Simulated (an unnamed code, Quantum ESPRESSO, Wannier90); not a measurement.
# Ballistic channels from Wannier functions: straight chain of alternating In and Sb, spacing 2.83 Å, part 5 of 5

Wanted: localised orbitals and the quantum conductance of this wire: straight chain of alternating In and Sb, spacing 2.83 Å.

Quantum ESPRESSO 7.5 and Wannier90 3.1.0; plane-wave DFT, PBEsol, GBRV ultrasoft pseudopotentials; cross-check by the unnamed code with PAW datasets.

So far. Step 6 (Wannier functions and transport): Bands and channels are those of the Wannier model: bands that were not projected, and all outside the frozen window, are missing or only approximate. Step 6 (Wannier functions and transport): At least 1 of the functions sits far from every atom, off the bonds: the outer window has let in states of the vacuum, so the basis is not the atomic one that was projected.

## 12. Localisation, bands and conductance, with dis_win_max − E_F = -1.0

Level of this step: maximally localised Wannier functions and ballistic conductance; plane-wave DFT, PBEsol, GBRV ultrasoft pseudopotentials (Wannier90).

Another try, with an input changed as a hurried user might.

Input file wan_bad.win:

```
num_wann = 8
num_bands = 28
num_iter = 200
num_print_cycles = 20
conv_tol = 1e-8
conv_window = 5
guiding_centres = true
dis_num_iter = 1500
dis_conv_tol = 1e-8
dis_win_min = -13.4953
dis_win_max = -3.4953
dis_froz_max = -0.9953
search_shells = 120
fermi_energy = -2.4953

transport = true
transport_mode = bulk
one_dim_axis = z
dist_cutoff = 16.85
dist_cutoff_mode = one_dim
tran_win_min = -4.0
tran_win_max = 2.0
tran_energy_step = 0.02

bands_plot = true
bands_num_points = 96
begin kpoint_path
G 0.0 0.0 0.0 Z 0.0 0.0 0.5
end kpoint_path

begin projections
In:s;p
Sb:s;p
end projections

begin unit_cell_cart
ang
  8.0000000000 0.0000000000 0.0000000000
  0.0000000000 8.0000000000 0.0000000000
  0.0000000000 0.0000000000 5.6514000000
end unit_cell_cart

begin atoms_frac
  In 0.0000000000 0.0000000000 0.0000000000
  Sb 0.0000000000 0.0000000000 0.5000000000
end atoms_frac

mp_grid = 1 1 6
begin kpoints
  0.0 0.0 0.0000000000
  0.0 0.0 0.1666666667
  0.0 0.0 0.3333333333
  0.0 0.0 0.5000000000
  0.0 0.0 0.6666666667
  0.0 0.0 0.8333333333
end kpoints
```

The run is started by

```
> OMP_NUM_THREADS=1 wannier90.x wan_bad > wan_bad.run.log
```

Numbers of over 12 decimals in the logs are rounded to 6 here.

Output:

```text
[banner, memory and clock lines left out]
+---------------------------------------------------+
             |                                                   |
             |                   WANNIER90                       |
             |                                                   |
             +---------------------------------------------------+
             |                                                   |
             |        Welcome to the Maximally-Localized         |
             |        Generalized Wannier Functions code         |
[...]
|  Wannier90 Developer Group:                       |
             |    Giovanni Pizzi    (EPFL)                       |
             |    Valerio Vitale    (Cambridge)                  |
             |    David Vanderbilt  (Rutgers University)         |
             |    Nicola Marzari    (EPFL)                       |
             |    Ivo Souza         (Universidad del Pais Vasco) |
             |    Arash A. Mostofi  (Imperial College London)    |
             |    Jonathan R. Yates (University of Oxford)       |
[...]
|  For the full list of Wannier90 3.x authors,      |
             |  please check the code documentation and the      |
             |  README on the GitHub page of the code            |
[...]
|  [ref] "Wannier90 as a community code:            |
             |        new features and applications",            |
             |        165902 (2020).                             |
[...]
|  in any publications arising from the use of      |
[...]
|  [ref] "Maximally Localized Generalised Wannier   |
             |         Functions for Composite Energy Bands"     |
             |         N. Marzari and D. Vanderbilt              |
             |         Phys. Rev. B 56 12847 (1997)              |
[...]
|  [ref] "Maximally Localized Wannier Functions     |
             |         for Entangled Energy Bands"               |
             |         I. Souza, N. Marzari and D. Vanderbilt    |
             |         Phys. Rev. B 65 035109 (2001)             |
[...]
| Copyright (c) 1996-2020                           |
             |        The Wannier90 Developer Group and          |
             |        individual contributors                    |
[...]
|      Release: 3.1.0        5th March    2020      |
[...]
| This program is free software; you can            |
             | redistribute it and/or modify it under the terms  |
             | of the GNU General Public License as published by |
             | the Free Software Foundation; either version 2 of |
[...]
|                        Shell   # Nearest-Neighbours                        |
 |                        -----   --------------------                        |
 |                          1               2                                 |
 |                          5               4                                 |
[...]
| Completeness relation is fully satisfied [Eq. (B1), PRB 56, 12847 (1997)]  |
[...]
|                  b_k Vectors (Ang^-1) and Weights (Ang^2)                  |
 |                  ----------------------------------------                  |
 |            No.         b_k(x)      b_k(y)      b_k(z)        w_b           |
 |            ---        --------------------------------     --------        |
 |             1         0.000000    0.000000    0.185299    14.562129        |
 |             2         0.000000    0.000000   -0.185299    14.562129        |
 |             3         0.785398    0.000000    0.000000     0.810569        |
 |             4         0.000000    0.785398    0.000000     0.810569        |
 |             5         0.000000   -0.785398    0.000000     0.810569        |
 |             6        -0.785398    0.000000    0.000000     0.810569        |
[...]
|                           b_k Directions (Ang^-1)                          |
 |                           -----------------------                          |
 |            No.           x           y           z                         |
 |            ---        --------------------------------                     |
 |             1         0.000000    0.000000    0.185299                     |
 |             2         0.785398    0.000000    0.000000                     |
 |             3         0.000000    0.785398    0.000000                     |
[...]
 *============================================================================*

 Starting a new Wannier90 calculation ...

 Reading overlaps from wan_bad.mmn

 Reading projections from wan_bad.amn

 *------------------------------- DISENTANGLE --------------------------------*
 +----------------------------------------------------------------------------+
 |                              Energy  Windows                               |
 |                              ---------------                               |
 |                   Outer:  -13.49530  to   -3.49530  (eV)                   |
 |                   Inner:  -13.49530  to   -0.99530  (eV)                   |
 +----------------------------------------------------------------------------+
 Error at k-point    1 ndimwin  3 num_wann  8
 Exiting.......
 dis_windows: Energy window contains fewer states than number of target WFs
[the rest left out]
[key lines of the parts left out:]
|  Fermi energy (eV)                         :            -2.495             |
```

Hardware: 1 MPI rank of Arm Neoverse V2, shared host.

The program refused the input before any cycle.

The fault put into the input: an outer window with too few states (dis_win_max − E_F = -1.0).

The outer window must hold at least num_wann states at every k: widen it, with enough bands computed to fill it.

## 13. Cross-check with the unnamed code

As a check, the same structure is run in the unnamed code.

Level of this step: plane-wave DFT, PBEsol, unnamed-code PAW (unnamed code).

Input file input.yaml:

```yaml
crystal:
  lattice:
    - [8.0, 0.0, 0.0]
    - [0.0, 8.0, 0.0]
    - [0.0, 0.0, 5.6514]
  atoms:
    - { symbol: In, position: [0.0, 0.0, 0.0] }
    - { symbol: Sb, position: [0.0, 0.0, 0.5] }
kpoints:
  mp_grid: { grid: [1, 1, 12] }
hamiltonian:
  xc: pbesol
scf:
  occupations: { method: fermi_dirac, width: 0.05 }
  convergence: { dr2_threshold: 1.0e-08 }
output:
  transmission:
    leads: [[0, 0]]
    e_range: [-4.0, 2.0]
    de: 0.05
    kmesh: [1, 1]
    reduced_basis: true
```

The run is started by

```
> dft run input.yaml --threads 2 --pin off --max-ram 4096MiB --backend cpu --events-out ev --progress --plain --runs-dir out
```

Output:

```text
Engine: dft, aarch64-unknown-linux-gnu
Pseudopotentials: kind: paw
Pseudopotential: In, paw, valence charge 13, recommended cutoff 420 eV (normal), In.paw
Pseudopotential: Sb, paw, valence charge 15, recommended cutoff 420 eV (normal), Sb.paw
Functional definition: PBEsol
  exchange = pbesol_x
  correlation = pbesol_c
Crystal: 2 atoms, lattice volume = 361.690 Å³
Basis set: ecut = 420 eV, 7107 PW (Γ)
Bands: 18, of which v1, the nominal top of the filled ones, is band 14 counted from 1 (13 counted from 0)
Symmetry: 16 space group operations
Space group: P4/mmm (ITA 123), of the structure as read, at distance tolerance 7.1e-5 Å
k-points: 7 of 12
Non-local potential: In, projectors of the file, l = 0: 2, l = 1: 2, l = 2: 2, l = 3: 2
Non-local potential: Sb, projectors of the file, l = 0: 2, l = 1: 2, l = 2: 2, l = 3: 2
PAW form: soft (Blöchl's): semilocal exchange-correlation on the pseudo side does not see the compensation charge
PAW frozen core: In, regenerated for the run's functional, and the local potential with it (the file was generated under x = pbe(κ = 0.804, μ = 0.219515), c = pbe(β = 0.066725))
PAW frozen core: Sb, regenerated for the run's functional, and the local potential with it (the file was generated under x = pbe(κ = 0.804, μ = 0.219515), c = pbe(β = 0.066725))
PAW one-centre angular grid: In, 590 points (default); XC on 64 Gauss nodes
PAW one-centre angular grid: Sb, 590 points (default); XC on 64 Gauss nodes
Initial density: superposition of atomic densities (neutral atoms: chi_scale 0, normalization atom), corrected by the library's trained network
Initial wavefunctions: pseudopotential atomic-orbital guess
Functional: x = pbesol(κ = 0.804, μ = 0.123457), c = pbesol(β = 0.046)
SCF iter   1: F=—  HF=-11930.784393 eV  |F-HF|=—  |Δ(HF+E_count)|=         —  Δρ=2.11e-3  dr2=2.16e-2  ethr=1.77e-3  ⟨swp⟩=6.9  Hψ=717  notcnv=0
preconditioner: auto → LDOS  [insulator: Δε(μ)=0.159 eV  Ē_g=12.098 eV  σ=0.050 eV  W_gap=0.61  n_scr=38 (ndim 8)  ℏωp=8.3 eV  f_vac=0.672  D(μ)=4.49/eV (n_scr^D=18)  ε∞_Penn≈1.5  β→1.0]
SCF iter   2: F=—  HF=-11930.793860 eV  |F-HF|=—  |Δ(HF+E_count)|=   9.47e-3  Δρ=1.09e-3  dr2=3.52e-3  ethr=7.73e-5  ⟨swp⟩=3.1  Hψ=281  notcnv=0
SCF iter   3: F=—  HF=-11930.793574 eV  |F-HF|=—  |Δ(HF+E_count)|=   2.86e-4  Δρ=4.45e-4  dr2=6.36e-4  ethr=1.26e-5  ⟨swp⟩=2.1  Hψ=218  notcnv=0
SCF iter   4: F=—  HF=-11930.793571 eV  |F-HF|=—  |Δ(HF+E_count)|=   2.90e-6  Δρ=1.12e-4  dr2=6.72e-5  ethr=2.27e-6  ⟨swp⟩=2.0  Hψ=177  notcnv=0
SCF iter   5: F=—  HF=-11930.793598 eV  |F-HF|=—  |Δ(HF+E_count)|=   2.71e-5  Δρ=3.26e-5  dr2=8.10e-6  ethr=2.40e-7  ⟨swp⟩=2.0  Hψ=153  notcnv=0
SCF iter   6: F=—  HF=-11930.793623 eV  |F-HF|=—  |Δ(HF+E_count)|=   2.54e-5  Δρ=7.58e-6  dr2=4.78e-7  ethr=2.89e-8  ⟨swp⟩=2.0  Hψ=150  notcnv=0
SCF iter   7: F=—  HF=-11930.793623 eV  |F-HF|=—  |Δ(HF+E_count)|=   8.13e-9  Δρ=4.67e-6  dr2=6.10e-8  ethr=1.71e-9  ⟨swp⟩=2.0  Hψ=228  notcnv=0
SCF iter   8: F=-11930.793623 eV  HF=-11930.793623 eV  |F-HF|=1.16e-9  |Δ(HF+E_count)|=   2.96e-8  Δρ=8.35e-7  dr2=2.50e-9  ethr=3.57e-11  ⟨swp⟩=4.7  Hψ=453  notcnv=0
SCF 1 converged in 8 iterations: F = -11930.793623 eV  dr2 = 2.50e-9
  greatest PAW one-centre occupation: 0.996 electrons in one spin orbital (limit 2), on the Sb atom at site 1 (counted from 0), in its partial waves of l = 2
transmission: 7 of 42 steps passed
transmission: 14 of 42 steps passed
[...]
transmission: 42 of 42 steps passed
SCF converged after 8 iterations
Free energy (F): -11930.793623 eV
Harris-Foulkes:  -11930.793623 eV  (|F-HF|=1.16e-9)
Internal energy: -11930.757784 eV  (E = F + TS)
E sigma→0 (E₀):  -11930.775704 eV
Entropy (-TS):   -0.035839 eV (-17.920 meV/atom)
Fermi energy:    -2.519993 eV
--- Per-component energies (eV) ---
  E_band       = -523.322535
  E_kinetic    = 445.631582
  E_local      = -6087.729241  (includes V_loc(G=0)·N_el)
  E_nonlocal   = 730.960919
  E_hartree    = 2685.363086
  E_xc         = -348.003611
  E_vxc        = -192.111634  (∫ρ·V_xc dr)
  E_paw        = -8579.850626  (= ΣΔE_a)
  E_vpaw       = -790.799476  (= ΣTr[D̂ρ^β])
  E_aug_tail   = 0.000023  (compensation charges beyond the density's cutoff)
  E_ewald      = -777.697675
  E_core_change = 0.567760  (= ΣΔE_core)
  E_smearing   = -0.035839  (= −TS)
  E_closure    = -0.000000  (closes the sum)
  Σ components = -11930.793623   (vs F -11930.793623, Δ=0.00e0)
--- Band table (eV; the first three rows and the last of 7) ---
  k-point 0: bands = [... 10 lower, -10.9779, -5.1591, -4.8129, -3.0726, -3.0726, 0.9923, 0.9923, 1.0954]
  k-point 1: bands = [... 10 lower, -10.9660, -5.7832, -4.0932, -3.0418, -3.0418, 0.8444, 0.8444, 1.1275]
  k-point 2: bands = [... 10 lower, -10.9322, -6.4479, -3.1404, -2.9517, -2.9517, 0.4855, 0.4855, 1.2238]
  k-point 6: bands = [... 10 lower, -10.7635, -7.7771, -2.4044, -2.4044, -0.8010, -0.8010, 0.9216, 1.9215]
--- Transmission ---
  basis      : 561 plane waves across, 7 finite elements along
  points     : 1, standing for a mesh of 1 x 1
  energies   : 121 from -4.000000 to 2.000000 eV about the Fermi level, 0.050000 eV apart; the leads are filled to 0.000000 eV, and channels, transmission and decay are at 0.000000 eV
  crystal 0  : In1Sb1, at the sites [0, 0], period 5.6514 Å: whole cells are its period
    offset         : up to 0.0000 Å between an atom of the period and one for which it stands
    channels       : 3.000000e0 a spin
    conductance    : none, the energies end too early or step too widely for 300 K: set another output.transmission.e_range or a lower de, or, where they end at an eighth of basis.ecutwfc, a higher one
```

Wall time 22 s (2 threads); peak memory 0.48 GiB.

Read from the output:

```
free energy                                : -11930.7936 eV
energy at zero smearing                    : -11930.7757 eV
smearing term TS                           : 0.03584 eV
Fermi energy                               : -2.520 eV
symmetry operations                        : 16
lead channels at the Fermi level, one spin : 3
```

Per spin. The open channels by energy, zero at the Fermi level:

| energy (eV) | open channels |
| --- | --- |
| -4.0000 | 1 |
| -3.7500 | 1 |
| -3.5000 | 1 |
| -3.2500 | 1 |
| -3.0000 | 1 |
| -2.7500 | 1 |
| -2.5000 | 0 |
| -2.2500 | 1 |
| -2.0000 | 1 |
| -1.7500 | 1 |
| -1.5000 | 1 |
| -1.2500 | 1 |
| -1.0000 | 1 |
| -0.7500 | 1 |
| -0.5000 | 3 |
| -0.2500 | 3 |
| 0.0000 | 3 |
| 0.2500 | 1 |
| 0.5000 | 1 |
| 0.7500 | 1 |
| 1.0000 | 1 |
| 1.2500 | 1 |
| 1.5000 | 1 |
| 1.7500 | 3 |
| 2.0000 | 3 |

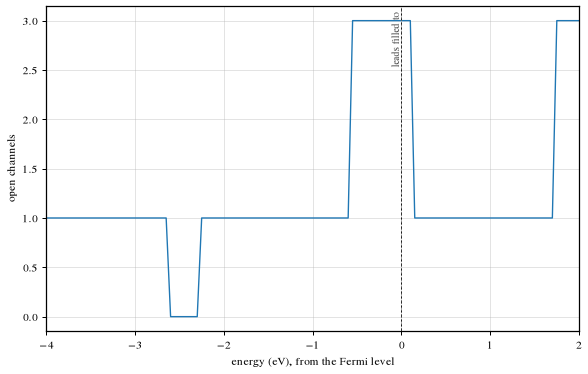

Open channels, plotted against energy.

## 14. By hand

3 channels × 77.48 µS = 232 µS, a two-terminal resistance of 12.906/3 = 4.30 kΩ whatever the wire's length, as long as nothing scatters.

## 15. Summary of results

| Property | Result |
| --- | --- |
| open channels at the Fermi level, per spin | 3 |
| total spread | 20.1 Å² |
| gauge-invariant spread | 17.1 Å² |
| largest band misfit in the frozen window | 0.135 eV |
| channels at the Fermi level by the unnamed code | 3 |

What this shows: The wire offers 3 channels per spin at the Fermi level. Between -4 and 1.5 eV the channel count from Wannier functions equals that from the unnamed code's layer matching at 99 % of the energies; outside the frozen window the Wannier bands are not held to the plane-wave ones. The interpolated bands miss plane-wave levels by up to 0.14 eV between mesh points, so steps of the conductance can sit that far off. At least one function lies in the vacuum, so the spreads don't describe atomic orbitals, though the frozen bands are still reproduced. The wire is perfect, so the conductance only counts bands: each channel, with its partner of the other spin, carries G₀ = 2e²/h. It was run without spin polarisation, which was not tested. Spin-orbit coupling is left out; depending on the atoms that carry the levels of interest, it can split and shift them by tens to hundreds of meV.

[Logs are printed without paths, hosts, clocks, repeated set-up lines and the standing remarks that a program may print on its own settings, such as how far it seeks lower states.]

[Hosts, paths, dates, database ids (printed as entryN), source tags and the programs' standing remarks are cut or masked in the printed files.]

[Maps of the electrostatic potential energy from the unnamed code leave out the sawtooth potential of an applied field or a dipole correction, so their vacuum need not be flat; planar profiles and work functions include it.]
